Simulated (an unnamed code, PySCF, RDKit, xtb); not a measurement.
# Isomers of C4H8SSe, a sample narrowed down

Which of a sample of isomers of C4H8SSe is the most stable in the gas at 298.15 K, and what are its properties? The sample is small against all isomers, and the most stable one of this formula need not be in it.

Plan: many cheap relaxations first (GFN2-xTB), then density-functional screening, relaxation at B3LYP-D3(BJ)/def2-SVP, vibrations (at GFN2-xTB) and a final energy. The numbers are computed, not measured.

## 1. Drawing up candidates

Isomers were taken from a list of plausible structures; this is a sample, not all of them. That gives 11 candidates.

```tsv
label	SMILES	spin
c121	C=C(C[SeH])SC	singlet
c181	C=C[C@H]([SeH])CS	singlet
c354	CS/C=C\[Se]C	singlet
c360	SCC1C[Se]C1	singlet
c428	CSCC(C)=[Se]	singlet
c453	CC1(S)C[Se]C1	singlet
c511	CSC1C[Se]C1	singlet
c689	CC(=S)[C@H](C)[SeH]	singlet
c783	C=C[Se]CSC	singlet
c913	C1CSC[Se]C1	singlet
c968	C=C(SC)[Se]C	singlet
```

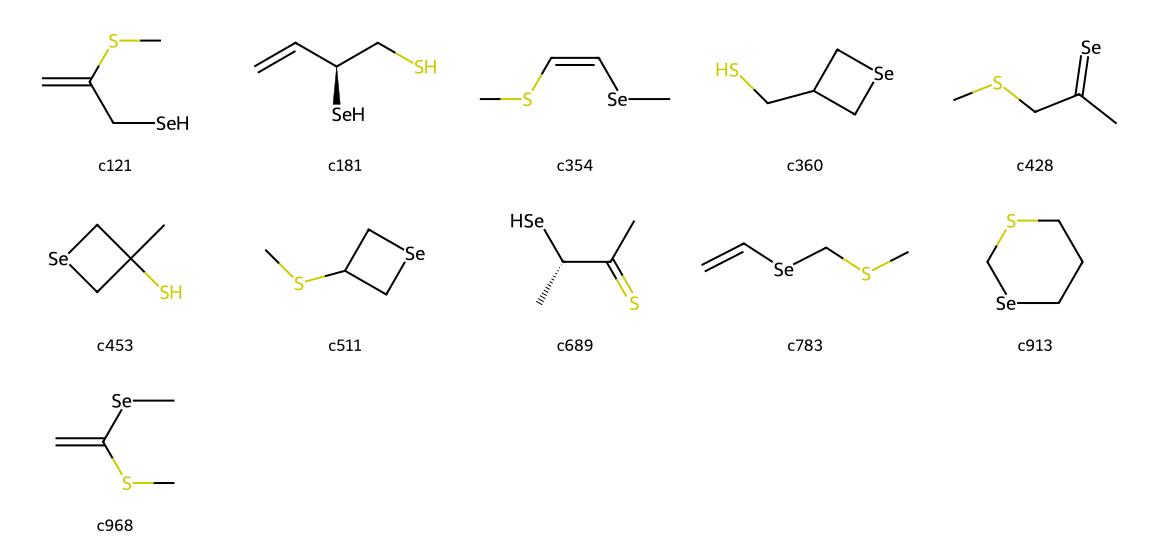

Structural formulas of the candidates.

Candidates are built by distance geometry, with a force field where one applies, in up to four conformers (letters a to d).

## 2. Cheap relaxation of all starts

All 33 starts are relaxed the same way. One of them, c453b (taken from a list of plausible isomers, embedded by distance geometry and UFF), in full:

start.xyz reads:

```xyz
14
c453b
C     -2.092365    -1.715260     1.798387
C     -1.410228    -1.475176     0.493404
C     -0.759730    -2.703322    -0.088202
C     -0.132007    -0.652332     0.690102
S     -2.566693    -0.626342    -0.666241
Se     1.052842    -2.017918    -0.100169
H     -2.431765    -0.776062     2.287393
H     -2.964891    -2.409145     1.689710
H     -1.397875    -2.281629     2.510723
H     -1.627312    -0.548350    -1.718944
H     -0.817219    -3.631216     0.551985
H     -1.103703    -2.943493    -1.156245
H     -0.073799     0.261848     0.047744
H      0.173522    -0.469972     1.722138
```

Run with:

```
$ xtb start.xyz --gfn 2 --opt
```

Output, shortened:

```text
* xtb version 6.7.1
[...]
          :  # basis functions                  44          :
[...]
          :  # electrons                        36          :
[...]
          :  Hamiltonian                  GFN2-xTB          :
[...]
          :  net charge                          0          :
          :  unpaired electrons                  0          :
[...]
   *** convergence criteria satisfied after 12 iterations ***
[...]
   *** GEOMETRY OPTIMIZATION CONVERGED AFTER 22 ITERATIONS ***
[...]
   *** convergence criteria satisfied after 3 iterations ***
[...]
         ::                     SUMMARY                     ::
         :::::::::::::::::::::::::::::::::::::::::::::::::::::
         :: total energy             -19.043902542822 Eh    ::
         :: gradient norm              0.000349067366 Eh/a0 ::
         :: HOMO-LUMO gap              3.013275664760 eV    ::
         ::.................................................::
         :: SCC energy               -19.227772257696 Eh    ::
         :: -> isotropic ES            0.006524737817 Eh    ::
         :: -> anisotropic ES          0.001585821507 Eh    ::
         :: -> anisotropic XC          0.012056151265 Eh    ::
         :: -> dispersion             -0.011795450232 Eh    ::
         :: repulsion energy           0.183869714873 Eh    ::
         :: add. restraining           0.000000000000 Eh    ::
         :: total charge              -0.000000000000 e     ::
         :::::::::::::::::::::::::::::::::::::::::::::::::::::
[...]
        18        2.0000           -0.3709002             -10.0927 (HOMO)
        19                         -0.2601643              -7.0794 (LUMO)
[...]
          | TOTAL ENERGY              -19.043902542822 Eh   |
          | GRADIENT NORM               0.000349067366 Eh/α |
          | HOMO-LUMO GAP               3.013275664760 eV   |
           -------------------------------------------------
[...]
```

## 3. What the search left

33 of the 33 relaxations converged; 1 ended on a minimum already found. 32 distinct structures remain, the lowest 22 here:

```tsv
label	start	SMILES after	spin	energy (kcal/mol)
c913a	drawn	C1CSC[Se]C1	singlet	0.0
c913b	drawn	C1CSC[Se]C1	singlet	0.2
c453b	drawn	CC1(S)C[Se]C1	singlet	2.9
c453a	drawn	CC1(S)C[Se]C1	singlet	3.2
c360c	drawn	SCC1C[Se]C1	singlet	6.4
c360b	drawn	SCC1C[Se]C1	singlet	6.6
c689c	drawn	CC(=S)[C@H](C)[SeH]	singlet	6.8
c360d	drawn	SCC1C[Se]C1	singlet	7.1
c689a	drawn	CC(=S)[C@H](C)[SeH]	singlet	7.7
c360a	drawn	SCC1C[Se]C1	singlet	7.9
c689b	drawn	CC(=S)[C@H](C)[SeH]	singlet	8.7
c511a	drawn	CSC1C[Se]C1	singlet	10.2
c511b	drawn	CSC1C[Se]C1	singlet	10.3
c428b	drawn	CSCC(C)=[Se]	singlet	11.0
c428a	drawn	CSCC(C)=[Se]	singlet	11.0
c181c	drawn	C=C[C@H]([SeH])CS	singlet	20.1
c121d	drawn	C=C(C[SeH])SC	singlet	20.4
c121a	drawn	C=C(C[SeH])SC	singlet	21.5
c121c	drawn	C=C(C[SeH])SC	singlet	21.5
c181b	drawn	C=C[C@H]([SeH])CS	singlet	22.0
c354b	drawn	CS/C=C\[Se]C	singlet	22.1
c121b	drawn	C=C(C[SeH])SC	singlet	22.1
```

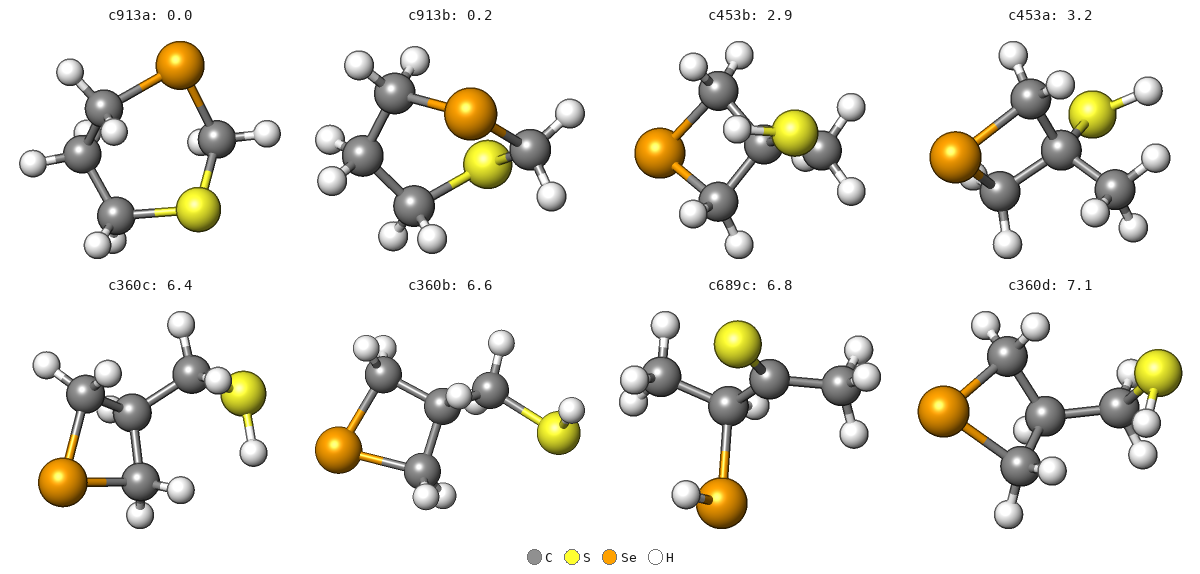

The 8 lowest minima that did not fall apart, with their GFN2-xTB energies in kcal/mol.

## 4. Single points on the low minima

A choice of the minima (the low ones first, few conformers of a pattern, up to a cap) and the lowest that fell apart get a single point at r2SCAN-D4/def2-SVP on the tight-binding geometry, and one at HF/STO-3G for comparison. The lowest singlets are also tried as triplets at the same geometry (label ending in t). Within 30 kcal/mol but not screened, among others: c360d, c360a, c689b, c121c, c354b, c121b, c181a, c354a, c968b, c968a and 3 more. The first, c913a:

input.yaml reads:

```yaml
crystal:
  periodic: [false, false, false]
  atoms:
    - {symbol: C, position_ang: [0.235473, -1.033816, 1.002204]}
    - {symbol: C, position_ang: [-0.421997, 0.340358, 1.084324]}
    - {symbol: C, position_ang: [-2.689871, -1.168263, 0.572014]}
    - {symbol: C, position_ang: [-0.307217, -2.016406, 2.027742]}
    - {symbol: S, position_ang: [-2.207701, 0.299838, 1.486577]}
    - {symbol: Se, position_ang: [-1.998607, -2.835628, 1.406038]}
    - {symbol: H, position_ang: [0.111937, -1.453774, 0.000163]}
    - {symbol: H, position_ang: [1.308275, -0.899307, 1.164856]}
    - {symbol: H, position_ang: [-0.303524, 0.884417, 0.146185]}
    - {symbol: H, position_ang: [0.012306, 0.930293, 1.891374]}
    - {symbol: H, position_ang: [-2.327421, -1.100318, -0.453617]}
    - {symbol: H, position_ang: [-3.776187, -1.223717, 0.586483]}
    - {symbol: H, position_ang: [0.376716, -2.850551, 2.184645]}
    - {symbol: H, position_ang: [-0.504570, -1.526264, 2.982885]}
basis:
  gaussian: {orbitals: def2-SVP}
hamiltonian: {xc: r2scan, dispersion: d4}
scf: {lower_state_search: off}
```

Run with:

```
$ dft run input.yaml --threads 4 --pin off --max-ram 7830MiB --events-out events.jsonl --progress --plain --runs-dir runs
```

Output, shortened:

```text
Warning: RAYON_NUM_THREADS=4 ignored (pool sized by the plan → 4); use --threads N
Functional definition: r2SCAN
  name "r2SCAN"
[...]
1647 factors; their error is unknown
[...]
mean field -80445.40846951 eV, -2956.3142333982 hartree, gradient 5.6e-6 eV, S^2 0.000000; 0 other end points of the search recorded, 0 dependent functions left out
reference -80445.40847945 eV, -2956.3142337634 hartree; 41, 41 occupied and 105, 105 virtual orbitals, 1647 factors
Total energy: -80445.51472805 eV, -2956.3181383275 hartree
Checks for a lower state left out: stability, starts, cluster_reference, orbital_swaps, neighbouring_geometries, increment
```

Run time: 2.3 s. Hardware: 4 threads of Arm Neoverse V1, shared host; peak memory 0.21 GiB.

Relative energies in kcal/mol, each column from its lowest structure that stays in one piece:

```tsv
label	SMILES	spin	GFN2-xTB	HF/STO-3G	r2SCAN-D4/def2-SVP
c913b	C1CSC[Se]C1	singlet	0.2	0.0	0.0
c913a	C1CSC[Se]C1	singlet	0.0	0.3	0.9
c689c	CC(=S)[C@H](C)[SeH]	singlet	6.8	46.8	4.9
c689a	CC(=S)[C@H](C)[SeH]	singlet	7.7	47.8	5.8
c453b	CC1(S)C[Se]C1	singlet	2.9	19.6	8.2
c453a	CC1(S)C[Se]C1	singlet	3.2	20.5	9.3
c360c	SCC1C[Se]C1	singlet	6.4	19.9	12.4
c360b	SCC1C[Se]C1	singlet	6.6	19.4	12.9
c511a	CSC1C[Se]C1	singlet	10.2	16.8	14.3
c428b	CSCC(C)=[Se]	singlet	11.0	41.8	15.4
c428a	CSCC(C)=[Se]	singlet	11.0	41.7	15.5
c511b	CSC1C[Se]C1	singlet	10.3	17.7	15.5
c181c	C=C[C@H]([SeH])CS	singlet	20.1	54.6	16.7
c121d	C=C(C[SeH])SC	singlet	20.4	45.6	16.8
c121a	C=C(C[SeH])SC	singlet	21.5	48.1	19.6
c181b	C=C[C@H]([SeH])CS	singlet	22.0	57.3	20.2
c689ct	CC(=S)[C@H](C)[SeH]	triplet	–	–	49.6
c428d	C#CCSC.[SeH2]	singlet	51.7	95.4	57.1
c913bt	C1CSC[Se]C1	triplet	–	–	91.8
```

## 5. Third filter: density-functional geometries

6 candidates are relaxed at B3LYP-D3(BJ)/def2-SVP (chosen among the lowest in one piece, one conformer a pattern). The first, c913b:

input.yaml reads:

```yaml
basis:
  gaussian:
    orbitals: def2-SVP
crystal:
  periodic: [false, false, false]
  atoms:
    - {symbol: C, position_ang: [-1.566220, -0.505780, 1.401148]}
    - {symbol: C, position_ang: [-0.874398, -1.792780, 1.850167]}
    - {symbol: C, position_ang: [-0.466003, -3.017288, -0.549590]}
    - {symbol: C, position_ang: [-1.911349, -0.500911, -0.082512]}
    - {symbol: S, position_ang: [-1.476016, -3.244701, 0.926417]}
    - {symbol: Se, position_ang: [-0.430961, -1.134554, -1.217181]}
    - {symbol: H, position_ang: [-2.498045, -0.377672, 1.957407]}
    - {symbol: H, position_ang: [-0.910777, 0.336250, 1.634620]}
    - {symbol: H, position_ang: [-1.058960, -1.993611, 2.903440]}
    - {symbol: H, position_ang: [0.201862, -1.745158, 1.679482]}
    - {symbol: H, position_ang: [0.564654, -3.302981, -0.334614]}
    - {symbol: H, position_ang: [-0.877823, -3.658054, -1.328332]}
    - {symbol: H, position_ang: [-2.150326, 0.504159, -0.429663]}
    - {symbol: H, position_ang: [-2.753879, -1.163410, -0.291391]}
relax:
  f_tol: 0.006
scf:
  lower_state_search: off
hamiltonian:
  xc: {name: B3LYP}
  dispersion: d3bj
```

Run with:

```
$ dft run input.yaml --threads 4 --pin off --max-ram 7830MiB --events-out events.jsonl --progress --plain --runs-dir runs
```

Output, shortened:

```text
Warning: RAYON_NUM_THREADS=4 ignored (pool sized by the plan → 4); use --threads N
[...]
Functional definition: B3LYP
  name "B3LYP"
[...]
1603 factors; integrals over basis functions are off by at most 3.5e-4 eV
[...]
mean field -80450.24384202 eV, -2956.4919300603 hartree, gradient 4.8e-6 eV, S^2 0.000000; 0 other end points of the search recorded, 0 dependent functions left out
[...]
Atom 10 at     0.582595    -3.331535    -0.441546 Å, force    -0.000216    -0.000272    -0.000891 eV/Å
Atom 11 at    -0.934589    -3.670732    -1.328762 Å, force    -0.000614    -0.000009    -0.000588 eV/Å
Atom 12 at    -2.116003     0.525980    -0.450736 Å, force     0.000468    -0.000363     0.000008 eV/Å
Atom 13 at    -2.774873    -1.121214    -0.321244 Å, force     0.000536    -0.000141    -0.000158 eV/Å
Dipole moment:    -0.020600     0.133868     0.178921 e Å
Checks for a lower state left out: stability, starts, cluster_reference, orbital_swaps, neighbouring_geometries, increment
```

Wall time 26 s (4 threads of Arm Neoverse V1, shared host); peak memory 0.42 GiB.

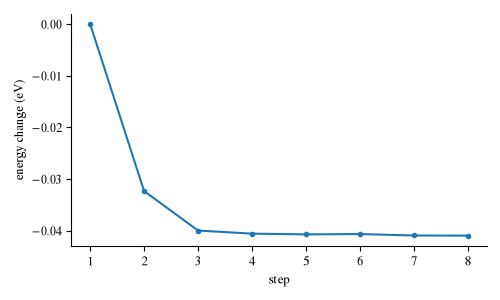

Energy along the run, all evaluated steps.

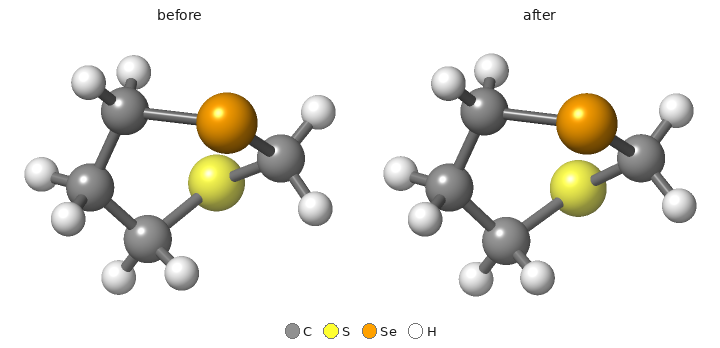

Before and after, at one scale.

After the run. Bond lengths: C1–C2 1.538 Å, C1–C4 1.530 Å, C2–S5 1.832 Å, C3–S5 1.821 Å, C3–Se6 1.997 Å, C4–Se6 1.972 Å, C1–H7 1.104 Å, C1–H8 1.103 Å, C2–H9 1.099 Å, C2–H10 1.100 Å, C3–H11 1.100 Å, C3–H12 1.098 Å, C4–H13 1.099 Å, C4–H14 1.098 Å. Some angles: C1–C2–S5 113.1°, C2–C1–C4 114.3°, C1–C4–Se6 113.2°, C2–S5–C3 98.6°, S5–C3–Se6 115.1°, C3–Se6–C4 96.2°, C1–C2–H9 111.2°, C1–C2–H10 111.1°, S5–C2–H9 106.2°, S5–C2–H10 107.5°.

## 6. Ranking at B3LYP-D3(BJ)/def2-SVP

```tsv
label	spin	r2SCAN-D4/def2-SVP (kcal/mol)	B3LYP-D3(BJ)/def2-SVP, relaxed (kcal/mol)	time
c913b	singlet	0.0	0.0	26 s
c689c	singlet	4.9	3.8	36 s
c453b	singlet	8.2	8.6	17 s
c360c	singlet	12.4	11.9	27 s
c428b	singlet	15.4	12.5	1.9 min
c511a	singlet	14.3	13.9	26 s
```

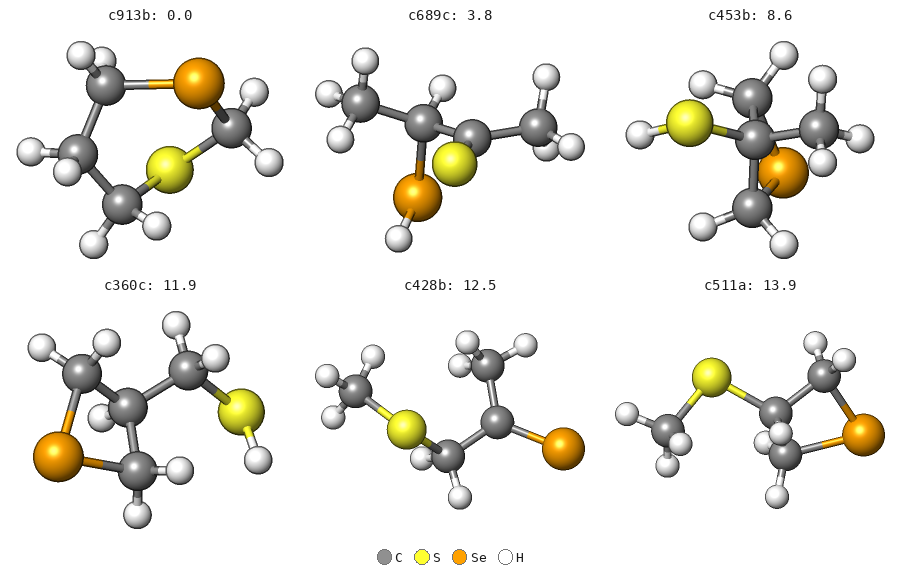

The relaxed structures, with energies at B3LYP-D3(BJ)/def2-SVP in kcal/mol.

## 7. Vibrations and thermal terms

The lowest few in one piece go on as finalists (c428b, c511a drop out). In this search the thermal terms come from GFN2-xTB at its own nearest minimum. The first, c913b:

start.xyz reads:

```xyz
14
c913b
C     -1.579058    -0.513430     1.398725
C     -0.868678    -1.791813     1.875823
C     -0.467459    -3.030536    -0.568178
C     -1.903395    -0.492707    -0.096536
S     -1.404306    -3.292471     0.970910
Se    -0.422035    -1.144331    -1.223435
H     -2.528303    -0.392649     1.949723
H     -0.943888     0.350861     1.656794
H     -1.070088    -1.985574     2.939182
H      0.221839    -1.706340     1.758679
H      0.582595    -3.331535    -0.441546
H     -0.934589    -3.670732    -1.328762
H     -2.116003     0.525980    -0.450736
H     -2.774873    -1.121214    -0.321244
```

Run with:

```
$ xtb start.xyz --gfn 2 --ohess tight
```

Output, shortened:

```text
[...]
         ::                     SUMMARY                     ::
         :::::::::::::::::::::::::::::::::::::::::::::::::::::
         :: total energy             -19.048183441929 Eh    ::
         :: gradient norm              0.000154867556 Eh/a0 ::
         :: HOMO-LUMO gap              3.245998203683 eV    ::
         ::.................................................::
         :: SCC energy               -19.232353956637 Eh    ::
         :: -> isotropic ES            0.004230061040 Eh    ::
         :: -> anisotropic ES          0.001293963613 Eh    ::
         :: -> anisotropic XC          0.012318319018 Eh    ::
         :: -> dispersion             -0.011902659543 Eh    ::
         :: repulsion energy           0.184170514708 Eh    ::
         :: add. restraining           0.000000000000 Eh    ::
         :: total charge               0.000000000000 e     ::
         :::::::::::::::::::::::::::::::::::::::::::::::::::::
[...]
          | TOTAL ENERGY              -19.048183441930 Eh   |
          | TOTAL ENTHALPY            -18.929965651482 Eh   |
          | TOTAL FREE ENERGY         -18.970215507311 Eh   |
          | GRADIENT NORM               0.000154805355 Eh/α |
[...]
```

## 8. Thermal terms of the finalists

As xtb prints them, at 298.15 K, with its own treatment of low modes:

```tsv
label	SMILES	spin	lowest mode (cm⁻¹)	zero-point (kcal/mol)	G − E (kcal/mol)
c913b	C1CSC[Se]C1	singlet	79	69.2	48.9
c689c	CC(=S)[C@H](C)[SeH]	singlet	49	65.8	44.1
c453b	CC1(S)C[Se]C1	singlet	81	66.9	46.3
c360c	SCC1C[Se]C1	singlet	66	67.3	46.3
```

## 9. Last filter: a higher level

Each finalist gets a single point at CCSD(T)/def2-SVP + MP2/def2-TZVPP - MP2/def2-SVP.

c913b, CCSD(T)/def2-SVP:

input.yaml reads:

```yaml
crystal:
  periodic: [false, false, false]
  atoms:
    - {symbol: C, position_ang: [-1.579058, -0.513430, 1.398725]}
    - {symbol: C, position_ang: [-0.868678, -1.791813, 1.875823]}
    - {symbol: C, position_ang: [-0.467459, -3.030536, -0.568178]}
    - {symbol: C, position_ang: [-1.903395, -0.492707, -0.096536]}
    - {symbol: S, position_ang: [-1.404306, -3.292471, 0.970910]}
    - {symbol: Se, position_ang: [-0.422035, -1.144331, -1.223435]}
    - {symbol: H, position_ang: [-2.528303, -0.392649, 1.949723]}
    - {symbol: H, position_ang: [-0.943888, 0.350861, 1.656794]}
    - {symbol: H, position_ang: [-1.070088, -1.985574, 2.939182]}
    - {symbol: H, position_ang: [0.221839, -1.706340, 1.758679]}
    - {symbol: H, position_ang: [0.582595, -3.331535, -0.441546]}
    - {symbol: H, position_ang: [-0.934589, -3.670732, -1.328762]}
    - {symbol: H, position_ang: [-2.116003, 0.525980, -0.450736]}
    - {symbol: H, position_ang: [-2.774873, -1.121214, -0.321244]}
basis:
  gaussian:
    orbitals: def2-SVP
correlation:
  method: ccsd_t
  frozen_orbitals: {Se: 9, H: 0, C: 1, S: 5}
```

Run with:

```
$ dft run input.yaml --threads 4 --pin off --max-ram 7830MiB --events-out events.jsonl --progress --plain --runs-dir runs
```

Output, shortened:

```text
Warning: RAYON_NUM_THREADS=4 ignored (pool sized by the plan → 4); use --threads N
Functional definition: HF
  name "HF"
[...]
1470 factors; integrals over basis functions are off by at most 1.3e-3 eV
[...]
mean field -80353.79887491 eV, -2952.9476428917 hartree, gradient 7.3e-6 eV, S^2 0.000000; 0 other end points of the search recorded, 0 dependent functions left out
18 core orbitals not correlated: weight in the atoms' cores, before any rotation towards them, 1.000 or more for the frozen orbitals, at most 0.000 for the correlated occupied ones
reference -80353.79887491 eV, -2952.9476428917 hartree; 23, 23 occupied and 105, 105 virtual orbitals, 1470 factors
second order -25.39604366 eV of doubles, -0.00000000 eV of singles
cycle   1  -26.15157770 eV  change   -7.6e-1 eV  update   1.1e-1
[...]
cycle   9  -26.96609465 eV  change    2.0e-5 eV  update   2.3e-5
perturbative correction -0.91100268 eV, -0.0334787309 hartree
Total energy: -80381.67597224 eV, -2953.9721073228 hartree
```

Run time: 39 s. Hardware: 4 threads of Arm Neoverse V1, shared host; peak memory 1.2 GiB.

## 10. c913b at MP2/def2-TZVPP

Edit input.yaml of step 9 so:

```diff
@@ -18,6 +18,3 @@
 basis:
-  gaussian:
-    orbitals: def2-SVP
-correlation:
-  method: ccsd_t
-  frozen_orbitals: {Se: 9, H: 0, C: 1, S: 5}
+  gaussian: {orbitals: def2-TZVPP}
+correlation: {method: mp2, frozen_orbitals: {Se: 9, H: 0, C: 1, S: 5}}
```

Run with:

```
$ dft run input.yaml --threads 4 --pin off --max-ram 7830MiB --events-out events.jsonl --progress --plain --runs-dir runs
```

Output, shortened:

```text
Warning: RAYON_NUM_THREADS=4 ignored (pool sized by the plan → 4); use --threads N
Functional definition: HF
  name "HF"
[...]
1946 factors; integrals over basis functions are off by at most 1.2e-3 eV
[...]
mean field -80370.39329904 eV, -2953.5574767306 hartree, gradient 2.8e-6 eV, S^2 0.000000; 0 other end points of the search recorded, 0 dependent functions left out
18 core orbitals not correlated: weight in the atoms' cores, before any rotation towards them, 1.000 or more for the frozen orbitals, at most 0.000 for the correlated occupied ones
reference -80370.39329904 eV, -2953.5574767306 hartree; 23, 23 occupied and 285, 285 virtual orbitals, 1946 factors
second order -31.02018492 eV of doubles, -0.00000000 eV of singles
Total energy: -80401.41348397 eV, -2954.6974475003 hartree
```

Run time: 14 s. Hardware: 4 threads of Arm Neoverse V1, shared host; peak memory 1.2 GiB.

(Continued in part 2 of 2.)
